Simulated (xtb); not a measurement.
## C$_{2}$H$_{6}$F$_{2}$Ge: calculation of the molecule and its ions (part 1 of 2)

System: C$_{2}$H$_{6}$F$_{2}$Ge.
Method: GFN1-xTB (xtb 6.7.1 later snapshot).

The run did not end well. The geometry was optimised with GFN2-xTB.

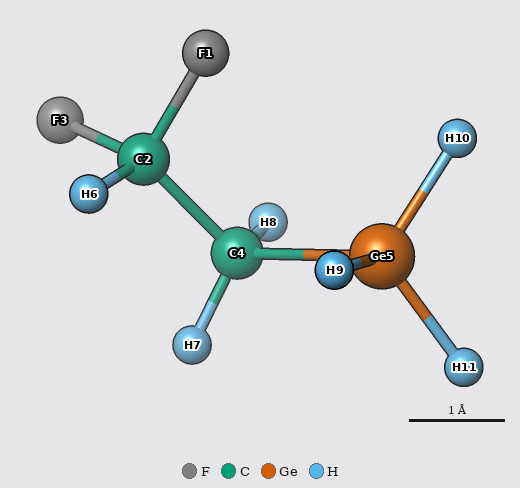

Figure 1. The input geometry (ball-and-stick view, seen at a tilt; atoms are numbered from 1 in the order of the input). Sticks mark near contacts. Bond lengths as drawn: C–C 1.50 Å, C–F 1.35 to 1.37 Å, C–Ge 1.98 Å, C–H 1.09 to 1.10 Å and Ge–H 1.49 Å.

## Input file (input.xyz)
```
11

F     -0.611195     0.225163     1.714183
C      0.477833    -0.417981     1.198706
F      0.636847    -1.536902     1.945833
C      0.239780    -0.722521    -0.254197
Ge    -0.561397     0.890399    -1.070627
H      1.347971     0.229177     1.380174
H      1.176462    -1.014386    -0.725492
H     -0.450690    -1.563576    -0.327203
H      0.246351     2.088240    -0.694262
H     -1.961925     1.073789    -0.609686
H     -0.540027     0.748597    -2.557440
```

Command:
```bash
xtb --vipea --acc 100 -- input.xyz > xtb.out 2> xtb.err
```

## The program's output
```
* xtb version 6.7.1
   ID    Z sym.   atoms
    1    9 F      1, 3
    2    6 C      2, 4
    3   32 Ge     5
    4    1 H      6-11

           -------------------------------------------------
          |                Calculation Setup                |
           -------------------------------------------------

          program call               : xtb --vipea --acc 100 -- input.xyz
          coordinate file            : input.xyz
          omp threads                :                     1

           -------------------------------------------------
          |                 G F N 1 - x T B                 |
           -------------------------------------------------

      * Hamiltonian:
        H0-scaling (s, p, d)           1.850000    2.250000    2.000000
        zeta-weighting                 0.000000
      * Dispersion:
        s8                             2.400000
        a1                             0.630000
        a2                             5.000000
        s9                             0.000000
      * Repulsion:
        kExp                           1.500000
        rExp                           1.000000
      * Coulomb:
        alpha                          2.000000
        third order                    atomic
        anisotropic                    false
      * Halogen bond correction:
        rad-scale                      1.300000
        damping                        0.440000

          ...................................................
          :                      SETUP                      :
          :.................................................:
          :  # basis functions                  38          :
          :  # atomic orbitals                  37          :
          :  # shells                           23          :
          :  # electrons                        32          :
          :  # halogen bonds                     0          :
          :  max. iterations                   250          :
          :  Hamiltonian                  GFN1-xTB          :
          :  restarted?                      false          :
          :  GBSA solvation                  false          :
          :  PC potential                    false          :
          :  electronic temp.          300.0000000     K    :
          :  accuracy                  100.0000000          :
          :  -> integral cutoff          0.2000000E+02      :
          :  -> integral neglect         0.1000000E-05      :
          :  -> SCF convergence          0.1000000E-03 Eh   :
          :  -> wf. convergence          0.2000000E-02 e    :
          :  Broyden damping             0.4000000          :
          :  net charge                          0          :
          :  unpaired electrons                  0          :
          ...................................................

 iter      E             dE          RMSdq      gap      omega  full diag
   1    -19.3820741 -0.193821E+02  0.646E+00    6.88       0.0  T
   2    -19.5063176 -0.124244E+00  0.357E+00    5.32       1.0  T
   3    -19.5003956  0.592204E-02  0.183E+00    6.99       1.0  T
   4    -19.5173153 -0.169197E-01  0.392E-01    5.70       1.0  T
   5    -19.5210692 -0.375392E-02  0.797E-02    6.09       1.0  T
   6    -19.5211067 -0.374903E-04  0.224E-02    6.07       1.3  T
   7    -19.5211066  0.742555E-07  0.707E-03    6.07       4.3  T
   8    -19.5211073 -0.719619E-06  0.106E-03    6.07      28.4  T

   *** convergence criteria satisfied after 8 iterations ***

         #    Occupation            Energy/Eh            Energy/eV
      -------------------------------------------------------------
         1        2.0000           -0.8843747             -24.0651
       ...           ...                  ...                  ...
        10        2.0000           -0.5557941             -15.1239
        11        2.0000           -0.5480402             -14.9129
        12        2.0000           -0.5358845             -14.5822
        13        2.0000           -0.5035210             -13.7015
        14        2.0000           -0.4926324             -13.4052
        15        2.0000           -0.4923400             -13.3973
        16        2.0000           -0.4764399             -12.9646 (HOMO)
        17                         -0.2533593              -6.8943 (LUMO)
        18                         -0.2493434              -6.7850
        19                         -0.2203345              -5.9956
        20                         -0.2041759              -5.5559
        21                         -0.1876127              -5.1052
       ...                                ...                  ...
        37                          0.5159853              14.0407
      -------------------------------------------------------------
                  HL-Gap            0.2230806 Eh            6.0703 eV
             Fermi-level           -0.3648996 Eh           -9.9294 eV

 SCC (total)                   0 d,  0 h,  0 min,  0.006 sec
 SCC setup                      ...        0 min,  0.000 sec (  1.093%)
 Dispersion                     ...        0 min,  0.000 sec (  0.463%)
 classical contributions        ...        0 min,  0.000 sec (  0.109%)
 integral evaluation            ...        0 min,  0.001 sec ( 23.372%)
 iterations                     ...        0 min,  0.002 sec ( 30.701%)
 molecular gradient             ...        0 min,  0.002 sec ( 42.369%)
 printout                       ...        0 min,  0.000 sec (  1.706%)

         :::::::::::::::::::::::::::::::::::::::::::::::::::::
         ::                     SUMMARY                     ::
         :::::::::::::::::::::::::::::::::::::::::::::::::::::
         :: total energy             -19.414806614379 Eh    ::
         :: gradient norm              0.015515210664 Eh/a0 ::
         :: HOMO-LUMO gap              6.070332380464 eV    ::
         ::.................................................::
         :: SCC energy               -19.521107340230 Eh    ::
         :: -> electrostatic           0.058244546419 Eh    ::
         :: repulsion energy           0.109463742951 Eh    ::
         :: dispersion energy         -0.003163017100 Eh    ::
         :: halogen bond corr.         0.000000000000 Eh    ::
         :: add. restraining           0.000000000000 Eh    ::
         :: total charge               0.000000000000 e     ::
         :::::::::::::::::::::::::::::::::::::::::::::::::::::

           -------------------------------------------------
          |        vertical delta SCC IP calculation        |
           -------------------------------------------------

 iter      E             dE          RMSdq      gap      omega  full diag
   1    -18.9130225 -0.189130E+02  0.168E+00    6.07       0.0  T
   2    -18.8968136  0.162089E-01  0.197E+00    5.85       1.0  T
   3    -18.9213807 -0.245670E-01  0.969E-01    5.45       1.0  T
   4    -18.8964653  0.249153E-01  0.139E+00    6.14       1.0  T
   5    -18.9304430 -0.339776E-01  0.731E-01    5.67       1.0  T
   6    -18.9375015 -0.705853E-02  0.288E-01    5.78       1.0  T
   7    -18.9382979 -0.796383E-03  0.163E-01    5.80       1.0  T
   8    -18.9384504 -0.152520E-03  0.112E-01    5.81       1.0  T
   9    -18.9386282 -0.177813E-03  0.515E-02    5.80       1.0  T
  10    -18.9386007  0.275205E-04  0.640E-02    5.79       1.0  T
  11    -18.9385494  0.512842E-04  0.807E-02    5.80       1.0  T
  12    -18.9386642 -0.114788E-03  0.225E-02    5.80       1.3  T
  13    -18.9386722 -0.800578E-05  0.225E-03    5.80      13.4  T
  14    -18.9386722 -0.392923E-07  0.170E-03    5.80      17.8  T
     SCC iter.                  ...        0 min,  0.003 sec
     gradient                   ...        0 min,  0.002 sec
------------------------------------------------------------------------
empirical IP shift (eV):    4.8455
delta SCC IP (eV):   11.0034
------------------------------------------------------------------------
           -------------------------------------------------
          |        vertical delta SCC EA calculation        |
           -------------------------------------------------

 iter      E             dE          RMSdq      gap      omega  full diag
   1    -19.4350903 -0.194351E+02  0.309E+00    0.08       0.0  T
   2    -19.2475578  0.187532E+00  0.354E+00    0.26       1.0  T
   3    -19.6234415 -0.375884E+00  0.162E+00    0.32       1.0  T
   4    -19.6315931 -0.815161E-02  0.116E+00    0.29       1.0  T
   5    -19.6351959 -0.360274E-02  0.681E-01    0.26       1.0  T
   6    -19.6365172 -0.132133E-02  0.499E-01    0.29       1.0  T
   7    -19.6387519 -0.223471E-02  0.437E-01    0.31       1.0  T
   8    -19.6792001 -0.404482E-01  0.117E+00    0.31       1.0  T
   9    -19.6372313  0.419688E-01  0.474E-01    0.29       1.0  T
  10    -19.6326343  0.459701E-02  0.931E-01    0.30       1.0  T
  11    -19.6351778 -0.254352E-02  0.662E-01    0.29       1.0  T
  12    -19.6372672 -0.208934E-02  0.453E-01    0.29       1.0  T
  13    -19.6407006 -0.343340E-02  0.446E-01    0.31       1.0  T
  14    -19.6375629  0.313769E-02  0.436E-01    0.29       1.0  T
  15    -19.6365561  0.100679E-02  0.505E-01    0.29       1.0  T
  16    -19.6375819 -0.102581E-02  0.435E-01    0.29       1.0  T
  17    -19.6414952 -0.391326E-02  0.465E-01    0.31       1.0  T
  18    -19.6580219 -0.165268E-01  0.862E-01    0.31       1.0  T
  19    -19.6378389  0.201830E-01  0.424E-01    0.30       1.0  T
  20    -19.6914892 -0.536503E-01  0.131E+00    0.30       1.0  T
  21    -19.6378296  0.536596E-01  0.424E-01    0.30       1.0  T
  22    -19.7066377 -0.688081E-01  0.145E+00    0.30       1.0  T
  23    -19.6519984  0.546393E-01  0.742E-01    0.32       1.0  T
  24    -19.6918369 -0.398385E-01  0.131E+00    0.30       1.0  T
  25    -19.7025001 -0.106632E-01  0.141E+00    0.30       1.0  T
  26    -19.6729001  0.296000E-01  0.109E+00    0.31       1.0  T
  27    -19.6773816 -0.448149E-02  0.115E+00    0.31       1.0  T
  28    -19.7045476 -0.271661E-01  0.143E+00    0.30       1.0  T
  29    -19.6755884  0.289592E-01  0.112E+00    0.31       1.0  T
  30    -19.6677156  0.787283E-02  0.102E+00    0.31       1.0  T
  31    -19.6978687 -0.301532E-01  0.137E+00    0.30       1.0  T
  32    -19.6568010  0.410677E-01  0.839E-01    0.31       1.0  T
  33    -19.6877425 -0.309415E-01  0.127E+00    0.31       1.0  T
  34    -19.6458313  0.419112E-01  0.592E-01    0.31       1.0  T
  35    -19.7047091 -0.588778E-01  0.144E+00    0.30       1.0  T
  36    -19.6399495  0.647596E-01  0.420E-01    0.30       1.0  T
  37    -19.6696630 -0.297135E-01  0.105E+00    0.31       1.0  T
  38    -19.6393580  0.303050E-01  0.410E-01    0.30       1.0  T
  39    -19.6532770 -0.139190E-01  0.772E-01    0.31       1.0  T
  40    -19.6421906  0.110864E-01  0.484E-01    0.31       1.0  T
  41    -19.6488368 -0.664615E-02  0.671E-01    0.31       1.0  T
  42    -19.6425439  0.629281E-02  0.495E-01    0.31       1.0  T
  43    -19.6442475 -0.170358E-02  0.547E-01    0.31       1.0  T
  44    -19.6416353  0.261220E-02  0.467E-01    0.30       1.0  T
  45    -19.6406734  0.961891E-03  0.438E-01    0.30       1.0  T
  46    -19.6384965  0.217696E-02  0.409E-01    0.29       1.0  T
  47    -19.6362346  0.226191E-02  0.553E-01    0.29       1.0  T
  48    -19.6298641  0.637050E-02  0.115E+00    0.30       1.0  T
  49    -19.6145707  0.152934E-01  0.204E+00    0.26       1.0  T
  50    -19.6151989 -0.628173E-03  0.202E+00    0.26       1.0  T
  51    -21.6729311 -0.205773E+01  0.134E+01    0.41       1.0  T
  52    -78.0347275 -0.563618E+02  0.321E+01    1.33       1.0  T
  53    -99.3437968 -0.213091E+02  0.350E+01    1.11       1.0  T
  54    -19.6097915  0.797340E+02  0.253E+00    0.24       1.0  T
  55    -21.1115596 -0.150177E+01  0.125E+01    0.36       1.0  T
  56    -20.2765120  0.835048E+00  0.106E+01    0.28       1.0  T
  57    -53.9161451 -0.336396E+02  0.275E+01    1.28       1.0  T
  58   -162.1407329 -0.108225E+03  0.572E+01    0.73       1.0  T
  59   -151.3200191  0.108207E+02  0.361E+01    0.61       1.0  T
  60   -137.2512463  0.140688E+02  0.174E+02    1.32       1.0  T
  61   -132.0693119  0.518193E+01  0.372E+02    4.80       1.0  T
  62   -125.5129130  0.655640E+01  0.993E+02   46.81       1.0  T
  63   -124.3943045  0.111861E+01  0.123E+03   82.10       1.0  T
  64   -124.6269569 -0.232652E+00  0.117E+03   72.90       1.0  T
  65   -126.2127125 -0.158576E+01  0.101E+03   42.56       1.0  T
```

The xtb run behind this (11 atoms in its input) lasted 0.27 s of wall time on one thread of Arm Neoverse V2. The host was shared with other jobs, which can slow a run.
